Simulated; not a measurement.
**Run report: C₆H₃FHf, molecular dynamics (part 2 of 2)**

C₆H₃FHf, SMILES C#[C][Hf]([F])([C]#C)[C]#C; RKS BLYP/def2-SVP. The geometry comes from this level: PBE0-D4/def2-TZVP.

Geometry of the input (Å):
```
C  -0.6589  0.1402  3.1435
C  -0.6786  0.1340  1.9285
Hf -0.6898  0.1196  -0.2419
F  -2.4466  0.4247  -0.8583
C  0.6144  1.6856  -0.9887
C  1.3548  2.5568  -1.4004
C  -0.0019  -1.8087  -0.9628
C  0.3948  -2.8863  -1.3605
H  -0.6398  0.1453  4.2108
H  2.0067  3.3213  -1.7611
H  0.7449  -3.8326  -1.7090
```

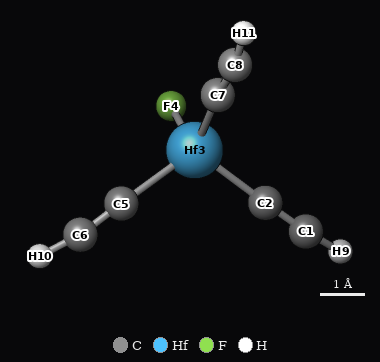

The geometry at step 13 of the log (ball-and-stick view, seen at a tilt; atoms are numbered from 1 in the order of the input).

## Trajectory as extended XYZ, continued
```
11
Properties=species:S:1:pos:R:3:forces:R:3 step=6 time_fs=6.0 energy=-10281.99567 temperature=190.8
C    -0.6763    0.1348    3.1329   -0.5546   0.0821  -0.9746
C    -0.6734    0.1292    1.8730    0.1878  -0.0187   3.0561
Hf   -0.6895    0.1163   -0.2372    0.7253   0.0245  -0.5317
F    -2.4356    0.4481   -0.8343   -1.3199   0.2264  -0.4464
C     0.6201    1.6452   -1.0014    1.8591   2.3190  -0.8770
C     1.3580    2.5920   -1.4155   -1.2721  -1.3458   0.2689
C    -0.0018   -1.7767   -0.9737    0.6230  -1.6831  -0.4019
C     0.4064   -2.8999   -1.3467   -0.4060   0.6384  -0.1747
H    -0.8682    0.1693    4.2195    0.3672  -0.0590  -0.6457
H     1.9212    3.4124   -1.8884   -0.2123  -0.4755   0.4054
H     0.6940   -3.8524   -1.8020    0.0025   0.2918   0.3215
11
Properties=species:S:1:pos:R:3:forces:R:3 step=7 time_fs=7.0 energy=-10281.97268 temperature=171.1
C    -0.6803    0.1341    3.1302   -0.5789   0.0854  -1.2363
C    -0.6722    0.1283    1.8691    0.2002  -0.0231   3.2309
Hf   -0.6893    0.1158   -0.2364    0.7428   0.1031  -0.6344
F    -2.4360    0.4523   -0.8311   -1.3120   0.2237  -0.4415
C     0.6247    1.6429   -1.0052    1.8354   2.3205  -0.8490
C     1.3563    2.5957   -1.4178   -1.3945  -1.5121   0.3183
C    -0.0013   -1.7729   -0.9757    0.7814  -2.1323  -0.5278
C     0.4083   -2.9029   -1.3455   -0.6037   1.1597  -0.0282
H    -0.8974    0.1718    4.2072    0.3786  -0.0595  -0.4670
H     1.9018    3.4160   -1.8996   -0.0986  -0.3406   0.3475
H     0.6862   -3.8501   -1.8100    0.0492   0.1753   0.2875
11
Properties=species:S:1:pos:R:3:forces:R:3 step=8 time_fs=8.0 energy=-10281.97559 temperature=173.2
C    -0.6848    0.1335    3.1265   -0.5676   0.0840  -1.3468
C    -0.6707    0.1275    1.8678    0.2135  -0.0291   3.0757
Hf   -0.6891    0.1153   -0.2357    0.7675   0.1856  -0.7200
F    -2.4370    0.4567   -0.8281   -1.2746   0.2152  -0.4270
C     0.6308    1.6425   -1.0097    1.6130   2.0662  -0.7088
C     1.3536    2.5982   -1.4198   -1.3821  -1.5206   0.3144
C     0.0000   -1.7708   -0.9781    0.8505  -2.3403  -0.5721
C     0.4096   -2.9049   -1.3443   -0.7331   1.5140   0.0748
H    -0.9230    0.1738    4.1903    0.3529  -0.0540  -0.1619
H     1.8814    3.4163   -1.9075    0.0543  -0.1356   0.2448
H     0.6788   -3.8460   -1.8153    0.1057   0.0147   0.2269
11
Properties=species:S:1:pos:R:3:forces:R:3 step=9 time_fs=9.0 energy=-10281.99596 temperature=190.0
C    -0.6898    0.1329    3.1217   -0.5383   0.0806  -1.2094
C    -0.6691    0.1266    1.8690    0.2315  -0.0367   2.5815
Hf   -0.6888    0.1147   -0.2351    0.7979   0.2641  -0.7879
F    -2.4387    0.4612   -0.8252   -1.2091   0.2011  -0.4034
C     0.6381    1.6437   -1.0147    1.2010   1.5582  -0.4601
C     1.3497    2.5995   -1.4215   -1.1972  -1.3057   0.2222
C     0.0019   -1.7706   -0.9809    0.8201  -2.2768  -0.5274
C     0.4104   -2.9058   -1.3430   -0.7670   1.6124   0.0978
H    -0.9453    0.1753    4.1719    0.3038  -0.0451   0.1826
H     1.8615    3.4154   -1.9130    0.2031   0.0769   0.1340
H     0.6725   -3.8418   -1.8184    0.1541  -0.1288   0.1701
11
Properties=species:S:1:pos:R:3:forces:R:3 step=10 time_fs=10.0 energy=-10282.02089 temperature=210.7
C    -0.6952    0.1323    3.1159   -0.5216   0.0796  -0.7251
C    -0.6673    0.1257    1.8722    0.2580  -0.0457   1.7688
Hf   -0.6885    0.1142   -0.2345    0.8293   0.3318  -0.8405
F    -2.4410    0.4658   -0.8226   -1.1185   0.1819  -0.3719
C     0.6464    1.6462   -1.0201    0.6257   0.8206  -0.1160
C     1.3448    2.5997   -1.4231   -0.8161  -0.8136   0.0088
C     0.0044   -1.7723   -0.9842    0.6893  -1.9372  -0.3950
C     0.4105   -2.9053   -1.3417   -0.6897   1.3952   0.0137
H    -0.9646    0.1764    4.1553    0.2583  -0.0373   0.4551
H     1.8436    3.4151   -1.9173    0.3049   0.2268   0.0572
H     0.6676   -3.8388   -1.8199    0.1803  -0.2020   0.1450
11
Properties=species:S:1:pos:R:3:forces:R:3 step=11 time_fs=11.0 energy=-10282.03568 temperature=222.8
C    -0.7011    0.1319    3.1096   -0.5471   0.0853   0.1404
C    -0.6653    0.1247    1.8769    0.2956  -0.0558   0.7064
Hf   -0.6882    0.1137   -0.2339    0.8544   0.3842  -0.8829
F    -2.4439    0.4705   -0.8202   -1.0067   0.1583  -0.3338
C     0.6553    1.6493   -1.0256   -0.0589  -0.0841   0.2940
C     1.3393    2.5992   -1.4247   -0.2602  -0.0523  -0.3286
C     0.0075   -1.7755   -0.9878    0.4688  -1.3472  -0.1860
C     0.4101   -2.9037   -1.3403   -0.5047   0.8624  -0.1795
H    -0.9815    0.1771    4.1430    0.2437  -0.0350   0.5657
H     1.8285    3.4171   -1.9210    0.3355   0.2694   0.0420
H     0.6644   -3.8378   -1.8200    0.1797  -0.1853   0.1624
11
Properties=species:S:1:pos:R:3:forces:R:3 step=12 time_fs=12.0 energy=-10282.02800 temperature=216.2
C    -0.7073    0.1315    3.1033   -0.6234   0.0983   1.2827
C    -0.6630    0.1237    1.8821    0.3445  -0.0662  -0.4686
Hf   -0.6878    0.1132   -0.2334    0.8646   0.4196  -0.9219
F    -2.4472    0.4753   -0.8180   -0.8788   0.1313  -0.2909
C     0.6640    1.6524   -1.0308   -0.7625  -1.0400   0.7187
C     1.3336    2.5988   -1.4265    0.3818   0.8654  -0.7393
C     0.0110   -1.7797   -0.9915    0.1826  -0.5710   0.0770
C     0.4092   -2.9014   -1.3391   -0.2396   0.0928  -0.4502
H    -0.9960    0.1774    4.1361    0.2686  -0.0391   0.4995
H     1.8167    3.4216   -1.9244    0.3028   0.2118   0.0833
H     0.6630   -3.8386   -1.8185    0.1594  -0.1028   0.2098
11
Properties=species:S:1:pos:R:3:forces:R:3 step=13 time_fs=13.0 energy=-10281.99826 temperature=191.9
C    -0.7141    0.1312    3.0981   -0.7282   0.1145   2.4437
C    -0.6605    0.1227    1.8870    0.3999  -0.0759  -1.5483
Hf   -0.6873    0.1128   -0.2329    0.8515   0.4394  -0.9650
F    -2.4511    0.4801   -0.8159   -0.7401   0.1019  -0.2448
C     0.6722    1.6546   -1.0355   -1.3637  -1.8793   1.0867
C     1.3282    2.5990   -1.4289    0.9635   1.7274  -1.1228
C     0.0147   -1.7845   -0.9952   -0.1298   0.2846   0.3588
C     0.4082   -2.8991   -1.3383    0.0565  -0.7640  -0.7389
H    -1.0080    0.1774    4.1340    0.3162  -0.0469   0.3251
H     1.8078    3.4281   -1.9269    0.2402   0.1072   0.1475
H     0.6631   -3.8403   -1.8150    0.1339  -0.0089   0.2580
11
Properties=species:S:1:pos:R:3:forces:R:3 step=14 time_fs=14.0 energy=-10281.96630 temperature=166.1
C    -0.7215    0.1310    3.0949   -0.8183   0.1272   3.2927
C    -0.6576    0.1216    1.8906    0.4494  -0.0831  -2.2920
Hf   -0.6868    0.1123   -0.2325    0.8087   0.4469  -1.0181
F    -2.4553    0.4850   -0.8139   -0.5957   0.0710  -0.1974
C     0.6793    1.6554   -1.0393   -1.7377  -2.4173   1.3209
C     1.3236    2.6006   -1.4322    1.3278   2.2888  -1.3646
C     0.0182   -1.7890   -0.9986   -0.4178   1.0780   0.6145
C     0.4073   -2.8973   -1.3380    0.3219  -1.5200  -0.9753
H    -1.0169    0.1769    4.1350    0.3561  -0.0534   0.1487
H     1.8012    3.4357   -1.9280    0.1871   0.0229   0.1932
H     0.6644   -3.8421   -1.8091    0.1186   0.0390   0.2773
11
Properties=species:S:1:pos:R:3:forces:R:3 step=16 time_fs=16.0 energy=-10281.99072 temperature=187.2
C    -0.7382    0.1308    3.0965   -0.7984   0.1212   3.1524
C    -0.6508    0.1191    1.8922    0.4611  -0.0823  -2.1314
Hf   -0.6857    0.1115   -0.2318    0.6243   0.4466  -1.1630
F    -2.4645    0.4949   -0.8102   -0.3068   0.0078  -0.1041
C     0.6892    1.6509   -1.0437   -1.5558  -2.1556   1.2094
C     1.3175    2.6094   -1.4422    1.0844   1.9373  -1.1661
C     0.0241   -1.7949   -1.0037   -0.7232   1.9119   0.8726
C     0.4062   -2.8979   -1.3399    0.5455  -2.0861  -1.0795
H    -1.0245    0.1745    4.1404    0.3284  -0.0495   0.0868
H     1.7932    3.4513   -1.9247    0.1914   0.0629   0.1444
H     0.6706   -3.8449   -1.7895    0.1492  -0.1141   0.1785
11
Properties=species:S:1:pos:R:3:forces:R:3 step=17 time_fs=17.0 energy=-10282.04460 temperature=232.1
C    -0.7476    0.1309    3.1013   -0.6643   0.1007   2.1899
C    -0.6469    0.1178    1.8902    0.3986  -0.0723  -1.2672
Hf   -0.6851    0.1112   -0.2316    0.4871   0.4491  -1.2491
F    -2.4694    0.4998   -0.8085   -0.1676  -0.0234  -0.0600
C     0.6922    1.6459   -1.0444   -1.0763  -1.4257   0.8934
C     1.3159    2.6163   -1.4486    0.5649   1.1155  -0.7732
C     0.0262   -1.7957   -1.0053   -0.6895   1.7956   0.8271
C     0.4063   -2.9006   -1.3422    0.4641  -1.7850  -0.9262
H    -1.0234    0.1725    4.1442    0.2621  -0.0396   0.2124
H     1.7918    3.4598   -1.9207    0.2345   0.1620   0.0692
H     0.6758   -3.8474   -1.7768    0.1864  -0.2771   0.0838
11
Properties=species:S:1:pos:R:3:forces:R:3 step=18 time_fs=18.0 energy=-10282.09394 temperature=273.7
C    -0.7574    0.1311    3.1079   -0.4774   0.0737   0.9537
C    -0.6426    0.1164    1.8873    0.2929  -0.0571  -0.1312
Hf   -0.6844    0.1108   -0.2314    0.3292   0.4590  -1.3342
F    -2.4744    0.5048   -0.8068   -0.0335  -0.0542  -0.0183
C     0.6943    1.6398   -1.0444   -0.4870  -0.5015   0.4896
C     1.3148    2.6241   -1.4557   -0.0355   0.1357  -0.3117
C     0.0278   -1.7950   -1.0062   -0.5458   1.3565   0.6756
C     0.4068   -2.9048   -1.3453    0.2907  -1.2118  -0.6886
H    -1.0199    0.1701    4.1501    0.1880  -0.0286   0.3579
H     1.7927    3.4698   -1.9161    0.2635   0.2390   0.0053
H     0.6827   -3.8526   -1.7633    0.2149  -0.4108   0.0018
11
Properties=species:S:1:pos:R:3:forces:R:3 step=19 time_fs=19.0 energy=-10282.11967 temperature=296.0
C    -0.7677    0.1313    3.1152   -0.2806   0.0464  -0.2285
C    -0.6381    0.1150    1.8842    0.1595  -0.0389   1.0336
Hf   -0.6838    0.1105   -0.2313    0.1610   0.4784  -1.4078
F    -2.4794    0.5097   -0.8051    0.0957  -0.0844   0.0210
C     0.6960    1.6333   -1.0440    0.0921   0.4361   0.0748
C     1.3136    2.6320   -1.4631   -0.5685  -0.7641   0.1111
C     0.0289   -1.7932   -1.0065   -0.3318   0.7047   0.4525
C     0.4076   -2.9100   -1.3488    0.0861  -0.5503  -0.4325
H    -1.0145    0.1675    4.1594    0.1332  -0.0205   0.4222
H     1.7961    3.4821   -1.9114    0.2423   0.2289  -0.0125
H     0.6916   -3.8617   -1.7498    0.2111  -0.4363  -0.0341
11
Properties=species:S:1:pos:R:3:forces:R:3 step=20 time_fs=20.0 energy=-10282.11868 temperature=295.8
C    -0.7782    0.1316    3.1224   -0.1090   0.0232  -1.1056
C    -0.6334    0.1135    1.8820    0.0178  -0.0203   2.0314
Hf   -0.6831    0.1103   -0.2312   -0.0058   0.5077  -1.4597
F    -2.4844    0.5146   -0.8034    0.2204  -0.1142   0.0580
C     0.6978    1.6271   -1.0435    0.5748   1.2485  -0.2913
C     1.3120    2.6393   -1.4703   -0.9397  -1.4256   0.4281
C     0.0298   -1.7909   -1.0065   -0.0933  -0.0285   0.1996
C     0.4084   -2.9156   -1.3528   -0.0938   0.0367  -0.2077
H    -1.0078    0.1647    4.1727    0.1121  -0.0174   0.3322
H     1.8018    3.4966   -1.9068    0.1550   0.1036   0.0272
H     0.7026   -3.8749   -1.7365    0.1615  -0.3137  -0.0122
```

## Key numbers

- outcome: finished
- mean temperature over the second half: 223 K
- trajectory: 20 steps, 20 fs
- ensemble: nvt_nose_hoover
- temperature in the input: 300 K
- time step: 1 fs
- potential energy (last step): −10282.1192 eV
- SCF solution under orbital rotations (last step): stable
- largest force (length of the vector) (last step): 2.032 eV/Å
- dipole moment (last step): 1.36 D
- wall time: 48 s (CPU time 3 min)
- peak memory: 0.21 GiB

## Notes

So short a trajectory is not equilibrated.

Hardware used: 4 threads of Arm Neoverse V1. The host was shared with other jobs. The program was a development build.
